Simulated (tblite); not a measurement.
## C5H9ClOSi2: geometry relaxation (part 1 of 4)

- system: C5H9ClOSi2
- method: GFN2-xTB geometry optimisation, gas phase (tblite 0.8.0)

It belongs to a series of runs on one base structure; here: constitutional isomer.

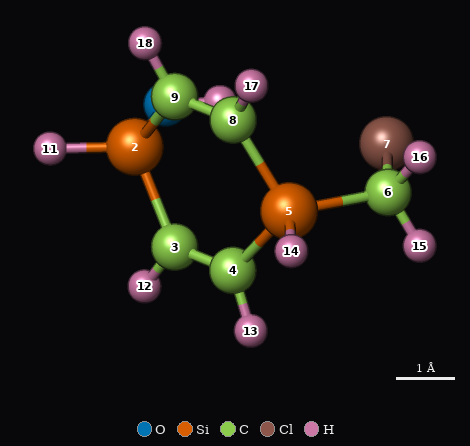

Fig. 1: The input geometry (ball-and-stick view, seen at a tilt; atoms are numbered from 1 in the order of the input). Bond lengths as drawn: C–C 1.33 to 1.35 Å, C–Cl 1.78 Å, C–H 1.08 to 1.10 Å, C–Si 1.86 to 1.88 Å, H–O 0.96 Å, H–Si 1.48 Å and O–Si 1.65 Å.

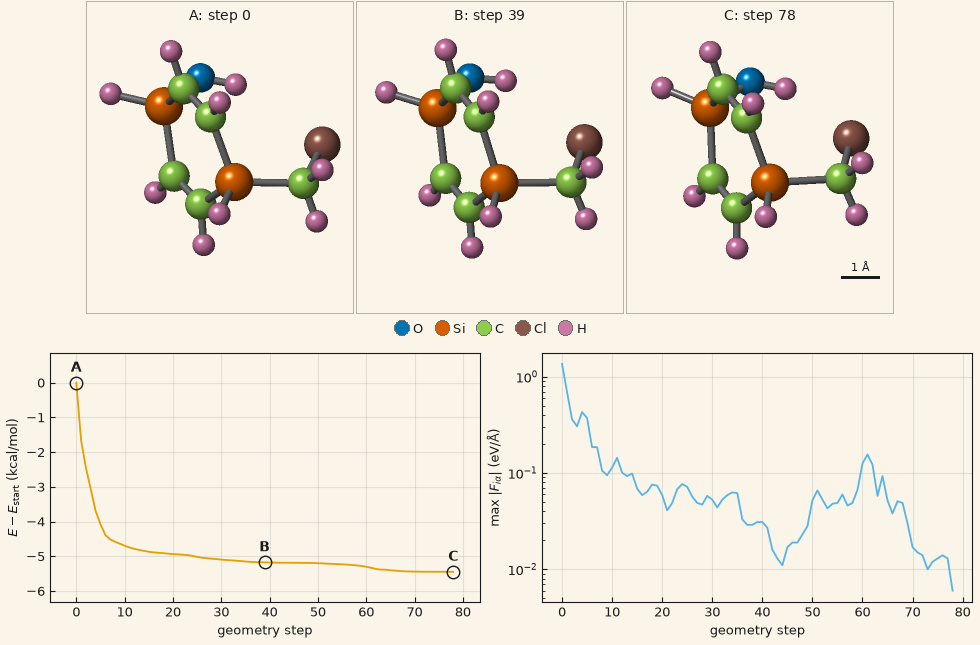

Fig. 2: Frames of the relaxation (ball-and-stick view, seen at a tilt) above the curves, on which the letters mark them (steps are counted from 0).

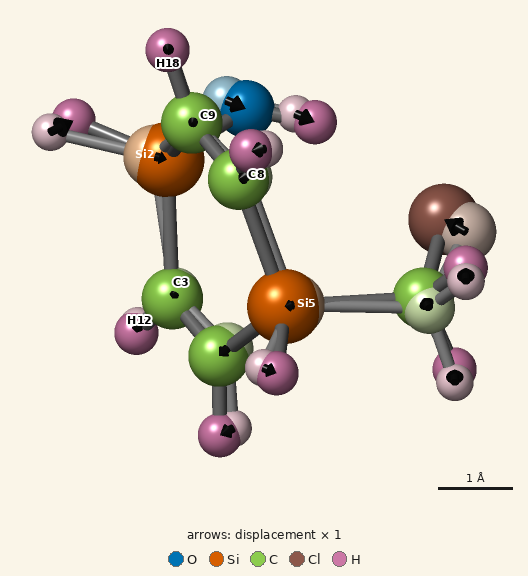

Fig. 3: Start (faint) and end (solid) with the displacements as black arrows, at true length (ball-and-stick view, seen at a tilt). The two geometries are laid on each other by the best rigid fit. The atom that moves furthest after the best rigid fit is H11 (0.42 Å). Largest moves by element: H 0.42 Å, Cl 0.39 Å, O 0.30 Å, C 0.21 Å, Si 0.17 Å. Distances before and after: Si5–C6 1.856 → 1.929 Å, Si2–C9 1.866 → 1.891 Å, O1–Si2 1.653 → 1.629 Å, C8–C9 1.349 → 1.332 Å. Among the angles that change: O1–Si2–H11 111.0° → 102.0°, Si2–O1–H10 115.1° → 120.2°, Si2–C9–H18 112.2° → 116.8°. Over 78 geometry steps the energy falls by 5.45 kcal/mol. Largest force component: 1.4 eV/Å at the start, 0.006 eV/Å at the end. (Atoms are counted from 1 in the order of the input.)

The input and output of the run follow.

## Input file
```
{"job": {"kind": "relax", "xc": "GFN2-xTB", "basis": "xTB"}, "charge": 0, "multiplicity": 1}
O     -2.258400    -0.383000    -1.897100
Si    -2.117200     0.314100    -0.404800
C     -1.448100    -0.959900     0.811200
C     -0.197200    -1.030600     1.266700
Si     1.213100     0.117200     0.846200
C      2.487500    -0.699400    -0.228000
Cl     1.761300    -1.259500    -1.752700
C      0.434600     1.605300     0.002700
C     -0.831000     1.664600    -0.460700
H     -1.448900    -0.750400    -2.252300
H     -3.416900     0.837100     0.060300
H     -2.213400    -1.673600     1.126200
H      0.075500    -1.817000     1.986200
H      1.836000     0.584200     2.101600
H      2.928400    -1.560300     0.272300
H      3.298300    -0.008200    -0.472100
H      1.093300     2.457200    -0.087900
H     -1.205800     2.568900    -0.929400
```

The first line tells a small driver script what to run in tblite; the rest is the geometry in Å.

Command:
```bash
OMP_NUM_THREADS=1 python <driver script> task.json out
```

## Output
```
step      E/eV     max force
  0    -743.30149    1.839
  1    -743.37393    0.792
  2    -743.40797    0.475
  3    -743.43472    0.456
  4    -743.46180    0.494
  5    -743.47812    0.416
  6    -743.49148    0.230
  7    -743.49714    0.212
  8    -743.50007    0.120
  9    -743.50249    0.128
 10    -743.50507    0.153
 11    -743.50724    0.178
 12    -743.50896    0.128
 13    -743.51031    0.106
 14    -743.51152    0.111
 15    -743.51261    0.078
 16    -743.51339    0.061
 17    -743.51389    0.069
 18    -743.51437    0.088
 19    -743.51496    0.084
 20    -743.51551    0.060
 21    -743.51591    0.052
 22    -743.51627    0.062
 23    -743.51681    0.077
 24    -743.51773    0.088
 25    -743.51898    0.086
 26    -743.52008    0.071
 27    -743.52075    0.064
 28    -743.52121    0.049
 29    -743.52177    0.060
 30    -743.52240    0.055
 31    -743.52290    0.051
 32    -743.52328    0.067
 33    -743.52367    0.077
 34    -743.52420    0.081
 35    -743.52480    0.073
 36    -743.52524    0.037
 37    -743.52547    0.031
 38    -743.52562    0.030
 39    -743.52581    0.038
 40    -743.52603    0.037
 41    -743.52621    0.031
 42    -743.52629    0.019
 43    -743.52632    0.013
 44    -743.52635    0.013
 45    -743.52639    0.020
 46    -743.52644    0.021
 47    -743.52650    0.023
 48    -743.52657    0.027
 49    -743.52669    0.030
 50    -743.52688    0.057
 51    -743.52716    0.073
 52    -743.52748    0.059
 53    -743.52776    0.044
 54    -743.52800    0.049
 55    -743.52828    0.056
 56    -743.52866    0.068
 57    -743.52912    0.055
 58    -743.52964    0.058
 59    -743.53031    0.075
 60    -743.53130    0.140
 61    -743.53265    0.174
 62    -743.53400    0.137
 63    -743.53494    0.062
 64    -743.53497    0.138
 65    -743.53578    0.057
 66    -743.53614    0.041
 67    -743.53674    0.052
 68    -743.53705    0.051
 69    -743.53724    0.032
 70    -743.53737    0.021
 71    -743.53747    0.019
 72    -743.53753    0.019
 73    -743.53755    0.012
 74    -743.53758    0.013
 75    -743.53760    0.014
 76    -743.53763    0.016
 77    -743.53766    0.016
 78    -743.53768    0.009
```

## Trajectory as extended XYZ (Å, eV, eV/Å), 45 of the 79 frames kept, from step=0 to step=78
```
18
Properties=species:S:1:pos:R:3:forces:R:3 step=0 energy=-743.30149
O    -2.2584   -0.3830   -1.8971   -0.0600   0.2680   0.4900
Si   -2.1172    0.3141   -0.4048    0.0830  -0.4370  -0.1050
C    -1.4481   -0.9599    0.8112   -0.1510  -0.1240   0.0780
C    -0.1972   -1.0306    1.2667   -0.2290  -0.7050   0.3630
Si    1.2131    0.1172    0.8462   -1.3630   0.9680   0.7660
C     2.4875   -0.6994   -0.2280    0.9940  -0.3340  -0.4050
Cl    1.7613   -1.2595   -1.7527    0.0330  -0.0130  -0.0150
C     0.4346    1.6053    0.0027   -0.8610  -0.0300  -0.4510
C    -0.8310    1.6646   -0.4607    1.0110   0.3590   0.2470
H    -1.4489   -0.7504   -2.2523   -0.1050  -0.0230  -0.0980
H    -3.4169    0.8371    0.0603    0.1620  -0.1820  -0.3260
H    -2.2134   -1.6736    1.1262    0.3950  -0.0450   0.1710
H     0.0755   -1.8170    1.9862   -0.2500   0.1350  -0.2470
H     1.8360    0.5842    2.1016    0.1620  -0.0850  -0.0550
H     2.9284   -1.5603    0.2723    0.0170  -0.0800  -0.1680
H     3.2983   -0.0082   -0.4721   -0.0780  -0.1600  -0.1370
H     1.0933    2.4572   -0.0879   -0.0730   0.2740  -0.1410
H    -1.2058    2.5689   -0.9294    0.3150   0.2120   0.0320
18
Properties=species:S:1:pos:R:3:forces:R:3 step=2 energy=-743.40797
O    -2.2581   -0.3764   -1.8844    0.0270   0.0230   0.0510
Si   -2.1108    0.3044   -0.4053    0.2340   0.0560   0.1900
C    -1.4513   -0.9644    0.8146   -0.1070  -0.0950   0.0590
C    -0.2064   -1.0492    1.2751   -0.0570   0.0130  -0.0150
Si    1.1751    0.1425    0.8659   -0.1260  -0.0840   0.0570
C     2.5079   -0.7057   -0.2353   -0.3620   0.1640   0.2600
Cl    1.7628   -1.2600   -1.7532    0.0620  -0.0060   0.0070
C     0.4283    1.6088   -0.0056   -0.1670   0.2750  -0.1940
C    -0.8223    1.6753   -0.4607    0.0180   0.0130   0.0230
H    -1.4553   -0.7501   -2.2548   -0.1990   0.0200  -0.0600
H    -3.4111    0.8306    0.0485    0.1350  -0.1670  -0.2910
H    -2.2017   -1.6771    1.1327    0.0890  -0.2310   0.1860
H     0.0676   -1.8169    1.9813   -0.1170  -0.3140   0.1410
H     1.8418    0.5820    2.1008    0.1270  -0.0130   0.0480
H     2.9306   -1.5654    0.2675    0.1040  -0.1860  -0.0740
H     3.2993   -0.0113   -0.4782    0.1860   0.0330  -0.1900
H     1.0887    2.4637   -0.0926   -0.0610   0.1900  -0.1310
H    -1.1939    2.5757   -0.9280    0.2160   0.3100  -0.0640
18
Properties=species:S:1:pos:R:3:forces:R:3 step=4 energy=-743.46180
O    -2.2581   -0.3690   -1.8705   -0.0250  -0.0100  -0.0240
Si   -2.0907    0.3023   -0.3940    0.0320   0.1030   0.0370
C    -1.4597   -0.9748    0.8222    0.0380  -0.1110   0.1350
C    -0.2163   -1.0628    1.2822    0.0780   0.0480   0.0990
Si    1.1428    0.1559    0.8818    0.4300  -0.1800  -0.1630
C     2.5009   -0.6989   -0.2226   -0.1010   0.0940   0.1430
Cl    1.7682   -1.2604   -1.7523    0.0230   0.0380   0.0900
C     0.4249    1.6273   -0.0183   -0.0330  -0.0020   0.0860
C    -0.8264    1.6883   -0.4646    0.0850   0.1670  -0.0120
H    -1.4721   -0.7496   -2.2622   -0.0990  -0.0200  -0.0950
H    -3.3981    0.8143    0.0195   -0.0150  -0.0820  -0.1730
H    -2.1889   -1.6973    1.1508   -0.1290  -0.2600   0.1110
H     0.0533   -1.8382    1.9867   -0.0820  -0.2010   0.0570
H     1.8542    0.5794    2.1031    0.0080  -0.0070   0.0020
H     2.9375   -1.5787    0.2577   -0.0890   0.1600  -0.0980
H     3.3090   -0.0139   -0.4941   -0.1610  -0.1330   0.0400
H     1.0809    2.4821   -0.1059    0.0150   0.1960  -0.1310
H    -1.1703    2.6003   -0.9311    0.0240   0.2000  -0.1050
18
Properties=species:S:1:pos:R:3:forces:R:3 step=5 energy=-743.47812
O    -2.2585   -0.3664   -1.8655   -0.0550   0.0110   0.0080
Si   -2.0821    0.3036   -0.3889    0.0030   0.0330  -0.0270
C    -1.4620   -0.9813    0.8282   -0.0120  -0.1000   0.1190
C    -0.2187   -1.0673    1.2872    0.1630   0.0060   0.1600
Si    1.1391    0.1577    0.8846    0.3740  -0.1150  -0.1400
C     2.4964   -0.6943   -0.2148    0.0330  -0.0100  -0.0310
Cl    1.7708   -1.2597   -1.7500   -0.0160   0.0490   0.0980
C     0.4240    1.6344   -0.0211    0.0710  -0.0260   0.1490
C    -0.8271    1.6972   -0.4668    0.1100   0.1790  -0.0070
H    -1.4808   -0.7498   -2.2671   -0.0410  -0.0420  -0.1120
H    -3.3933    0.8062    0.0045   -0.0960  -0.0360  -0.1170
H    -2.1867   -1.7108    1.1602   -0.1020  -0.1680   0.0460
H     0.0459   -1.8507    1.9899   -0.0540  -0.0990  -0.0060
H     1.8592    0.5782    2.1040   -0.0230  -0.0070  -0.0170
H     2.9383   -1.5804    0.2517   -0.1240   0.2060  -0.0410
H     3.3093   -0.0178   -0.4994   -0.2080  -0.1090   0.1110
H     1.0781    2.4934   -0.1138    0.0010   0.1020  -0.1000
H    -1.1605    2.6140   -0.9344   -0.0250   0.1250  -0.0930
18
Properties=species:S:1:pos:R:3:forces:R:3 step=7 energy=-743.49714
O    -2.2605   -0.3632   -1.8599   -0.0050   0.0050   0.0130
Si   -2.0710    0.3060   -0.3835    0.0220  -0.0350   0.0060
C    -1.4628   -0.9928    0.8411   -0.0560   0.0030   0.0220
C    -0.2167   -1.0718    1.2988    0.1340  -0.0340   0.1120
Si    1.1488    0.1550    0.8825   -0.0250   0.0230   0.0140
C     2.4916   -0.6907   -0.2097    0.0390  -0.0930  -0.1860
Cl    1.7719   -1.2567   -1.7434   -0.0970   0.0170  -0.0070
C     0.4273    1.6431   -0.0178    0.0990   0.0210   0.0850
C    -0.8228    1.7142   -0.4689    0.0640   0.0360   0.0290
H    -1.4939   -0.7517   -2.2779   -0.0470  -0.0280  -0.0830
H    -3.3933    0.7954   -0.0184   -0.1110  -0.0070  -0.0680
H    -2.1875   -1.7327    1.1724    0.0400   0.0230  -0.0400
H     0.0358   -1.8696    1.9935    0.0340   0.0100  -0.0310
H     1.8641    0.5766    2.1043   -0.0120  -0.0050  -0.0180
H     2.9340   -1.5745    0.2450   -0.0530   0.0390   0.1010
H     3.3018   -0.0249   -0.5003   -0.0450   0.0710   0.0870
H     1.0746    2.5094   -0.1271    0.0250  -0.0250  -0.0190
H    -1.1501    2.6350   -0.9424   -0.0070  -0.0200  -0.0190
18
Properties=species:S:1:pos:R:3:forces:R:3 step=9 energy=-743.50249
O    -2.2611   -0.3629   -1.8590    0.0240   0.0000   0.0170
Si   -2.0684    0.3058   -0.3821    0.0100   0.0140   0.0410
C    -1.4606   -0.9946    0.8466    0.0050   0.0520  -0.0150
C    -0.2127   -1.0725    1.3051    0.0080   0.0040   0.0040
Si    1.1533    0.1537    0.8812   -0.0860   0.0070   0.0330
C     2.4911   -0.6943   -0.2180   -0.0680   0.0150   0.0090
Cl    1.7662   -1.2552   -1.7428   -0.0950  -0.0190  -0.0830
C     0.4322    1.6456   -0.0120   -0.0020   0.0390  -0.0070
C    -0.8174    1.7189   -0.4670   -0.0130  -0.0560   0.0360
H    -1.4993   -0.7537   -2.2850   -0.0660  -0.0090  -0.0540
H    -3.4000    0.7930   -0.0267   -0.0110  -0.0350  -0.0790
H    -2.1868   -1.7364    1.1724    0.0690   0.0410  -0.0310
H     0.0366   -1.8738    1.9936    0.0700  -0.0190   0.0190
H     1.8640    0.5761    2.1034    0.0170  -0.0030  -0.0010
H     2.9297   -1.5704    0.2498   -0.0080  -0.0450   0.0710
H     3.2972   -0.0222   -0.4950    0.0290   0.0850   0.0090
H     1.0764    2.5115   -0.1307    0.0750  -0.0070   0.0110
H    -1.1492    2.6377   -0.9453    0.0420  -0.0640   0.0200
18
Properties=species:S:1:pos:R:3:forces:R:3 step=11 energy=-743.50724
O    -2.2605   -0.3616   -1.8553    0.0150   0.0020   0.0190
Si   -2.0647    0.3063   -0.3781   -0.0160   0.0300   0.0090
C    -1.4568   -0.9931    0.8518   -0.0050   0.0410  -0.0300
C    -0.2100   -1.0741    1.3118    0.0160   0.0100  -0.0120
Si    1.1502    0.1545    0.8831    0.0150  -0.0060   0.0030
C     2.4870   -0.6964   -0.2245   -0.0650   0.0830   0.1440
Cl    1.7541   -1.2549   -1.7477   -0.0180  -0.0040  -0.0150
C     0.4367    1.6510   -0.0071   -0.0280  -0.0010  -0.0260
C    -0.8129    1.7206   -0.4628   -0.0330  -0.0490   0.0230
H    -1.5098   -0.7565   -2.2965   -0.0510   0.0030  -0.0220
H    -3.4065    0.7872   -0.0421    0.0480  -0.0430  -0.0640
H    -2.1807   -1.7382    1.1710    0.0290   0.0210  -0.0160
H     0.0419   -1.8799    1.9948    0.0570   0.0020   0.0110
H     1.8658    0.5752    2.1024    0.0250  -0.0020   0.0100
H     2.9244   -1.5691    0.2580   -0.0390   0.0140  -0.0500
H     3.2937   -0.0149   -0.4897   -0.0490  -0.0300  -0.0290
H     1.0834    2.5138   -0.1340    0.0670  -0.0090   0.0260
H    -1.1441    2.6366   -0.9468    0.0330  -0.0590   0.0210
18
Properties=species:S:1:pos:R:3:forces:R:3 step=12 energy=-743.50896
O    -2.2599   -0.3608   -1.8529   -0.0090   0.0060   0.0150
Si   -2.0632    0.3071   -0.3761   -0.0100   0.0080  -0.0140
C    -1.4552   -0.9918    0.8536    0.0060   0.0170  -0.0150
C    -0.2089   -1.0749    1.3145    0.0240   0.0100  -0.0110
Si    1.1486    0.1551    0.8844    0.0370   0.0130   0.0100
C     2.4838   -0.6953   -0.2237   -0.0490   0.0610   0.1010
Cl    1.7487   -1.2549   -1.7500    0.0200   0.0190   0.0510
C     0.4381    1.6536   -0.0059   -0.0020  -0.0270  -0.0100
C    -0.8118    1.7205   -0.4605   -0.0090  -0.0210   0.0160
H    -1.5158   -0.7577   -2.3021   -0.0280   0.0010  -0.0150
H    -3.4079    0.7833   -0.0509    0.0360  -0.0310  -0.0450
H    -2.1772   -1.7389    1.1704    0.0040   0.0130  -0.0130
H     0.0452   -1.8828    1.9957    0.0390   0.0240  -0.0080
H     1.8674    0.5747    2.1022    0.0230  -0.0010   0.0130
H     2.9212   -1.5683    0.2601   -0.0510   0.0350  -0.0770
H     3.2911   -0.0126   -0.4884   -0.0760  -0.0600  -0.0310
H     1.0878    2.5149   -0.1351    0.0360  -0.0290   0.0280
H    -1.1407    2.6352   -0.9470    0.0090  -0.0390   0.0080
18
Properties=species:S:1:pos:R:3:forces:R:3 step=14 energy=-743.51152
O    -2.2600   -0.3596   -1.8493   -0.0350  -0.0020  -0.0210
Si   -2.0612    0.3082   -0.3742    0.0270  -0.0340  -0.0230
C    -1.4520   -0.9891    0.8555    0.0210  -0.0230   0.0100
C    -0.2060   -1.0751    1.3173    0.0220   0.0140  -0.0070
Si    1.1480    0.1571    0.8874    0.0080   0.0430   0.0540
C     2.4762   -0.6912   -0.2189   -0.0170  -0.0140  -0.0410
Cl    1.7423   -1.2533   -1.7495    0.0270   0.0410   0.0990
C     0.4404    1.6553   -0.0043    0.0350  -0.0390   0.0180
C    -0.8102    1.7193   -0.4563    0.0360   0.0190   0.0000
H    -1.5255   -0.7592   -2.3107   -0.0010   0.0000  -0.0020
H    -3.4086    0.7767   -0.0651   -0.0130  -0.0010  -0.0100
H    -2.1722   -1.7388    1.1685   -0.0180   0.0040  -0.0080
H     0.0522   -1.8850    1.9961    0.0100   0.0440  -0.0290
H     1.8709    0.5741    2.1028    0.0250   0.0070   0.0260
H     2.9139   -1.5657    0.2592   -0.0370   0.0100  -0.0450
H     3.2834   -0.0121   -0.4882   -0.0490  -0.0280  -0.0270
H     1.0956    2.5139   -0.1347   -0.0160  -0.0480   0.0190
H    -1.1360    2.6310   -0.9470   -0.0230   0.0060  -0.0130
18
Properties=species:S:1:pos:R:3:forces:R:3 step=16 energy=-743.51339
O    -2.2620   -0.3594   -1.8489   -0.0310  -0.0080  -0.0330
Si   -2.0588    0.3072   -0.3745    0.0230  -0.0250  -0.0180
C    -1.4483   -0.9878    0.8565    0.0070  -0.0260  -0.0020
C    -0.2024   -1.0734    1.3180   -0.0040   0.0150   0.0000
Si    1.1489    0.1605    0.8929    0.0010   0.0170   0.0590
C     2.4689   -0.6884   -0.2167    0.0080  -0.0260  -0.0480
Cl    1.7386   -1.2498   -1.7436   -0.0410   0.0160   0.0130
C     0.4436    1.6536   -0.0023    0.0070  -0.0060   0.0160
C    -0.8072    1.7181   -0.4532    0.0180   0.0090  -0.0230
H    -1.5323   -0.7602   -2.3166    0.0070   0.0000   0.0020
H    -3.4096    0.7721   -0.0753   -0.0080   0.0060   0.0060
H    -2.1699   -1.7375    1.1659   -0.0090  -0.0100   0.0030
H     0.0590   -1.8829    1.9947    0.0000   0.0180  -0.0090
H     1.8752    0.5743    2.1055    0.0340   0.0160   0.0480
H     2.9062   -1.5635    0.2558   -0.0030  -0.0370   0.0140
H     3.2748   -0.0132   -0.4901    0.0150   0.0310  -0.0220
H     1.1011    2.5095   -0.1323   -0.0140  -0.0140   0.0060
H    -1.1346    2.6269   -0.9475   -0.0110   0.0230  -0.0130
18
Properties=species:S:1:pos:R:3:forces:R:3 step=18 energy=-743.51437
O    -2.2649   -0.3599   -1.8511   -0.0060  -0.0050  -0.0160
Si   -2.0566    0.3052   -0.3761   -0.0140   0.0060  -0.0200
C    -1.4465   -0.9887    0.8565   -0.0120  -0.0030  -0.0240
C    -0.2007   -1.0716    1.3184   -0.0130   0.0080   0.0100
Si    1.1502    0.1631    0.8992    0.0310  -0.0120   0.0120
C     2.4661   -0.6883   -0.2179    0.0180   0.0100   0.0310
Cl    1.7341   -1.2470   -1.7400   -0.0760  -0.0030  -0.0440
C     0.4452    1.6522   -0.0003   -0.0260   0.0140   0.0070
C    -0.8049    1.7179   -0.4534   -0.0140  -0.0160  -0.0260
H    -1.5350   -0.7605   -2.3189    0.0010  -0.0010  -0.0020
H    -3.4101    0.7703   -0.0793    0.0270  -0.0030   0.0070
H    -2.1695   -1.7375    1.1648    0.0070  -0.0180   0.0050
H     0.0623   -1.8805    1.9934    0.0010  -0.0080   0.0170
H     1.8796    0.5756    2.1101    0.0300   0.0150   0.0440
H     2.9022   -1.5646    0.2546    0.0070  -0.0210   0.0090
H     3.2714   -0.0121   -0.4925    0.0170   0.0150  -0.0100
H     1.1029    2.5064   -0.1306    0.0070   0.0200   0.0030
H    -1.1347    2.6263   -0.9485    0.0150   0.0050  -0.0040
```

The GFN2-xTB geometry optimisation behind this (18 atoms in its input) took 1.4 s of wall time on one thread of Arm Neoverse N1, with a peak memory of 0.18 GiB. The host was shared with other jobs.
